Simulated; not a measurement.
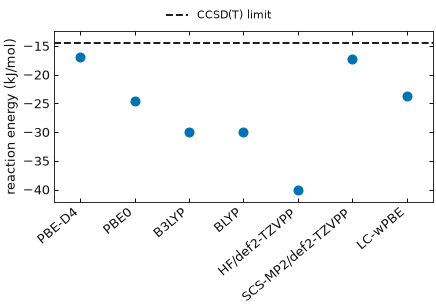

Electronic reaction energy of C₂H₆F₂GeS (C[S][Ge]([CH3])([F])[F]) + H₂ ([H][H]) → CH₄F₂GeS (C[S][GeH]([F])[F]) + CH₄ (C) (SMILES in brackets) at several levels (functionals in def2-TZVPP unless a basis is named), isolated molecules at PBE0-D4 triple-zeta geometries, minima by their frequencies, no zero-point or thermal terms. The line is frozen-core CCSD(T) at the basis limit (MP2 extrapolated from triple and quadruple zeta, plus CCSD(T) less MP2 in a smaller set). No dispersion term is added to PBE0, B3LYP, BLYP and LC-wPBE. The distance of SCS-MP2/def2-TZVPP to the limit includes basis error.

### What range do the values span, the line included?

From −40.1 kJ/mol (HF/def2-TZVPP) to −14.5 kJ/mol (CCSD(T) limit).

### What do zero-point energy and temperature add?

Zero-point change 15.4 kJ/mol; at 298.15 K and 1 bar the CCSD(T) limit plus thermal terms gives an enthalpy of reaction of −3.1 and a free energy of −8.0 kJ/mol (harmonic PBE0-D4 modes, ideal gas).

Note: no scalar relativity up to krypton; outer-core shells are correlated without core-valence functions, which makes the correlated values less sure; one conformer of each flexible molecule.
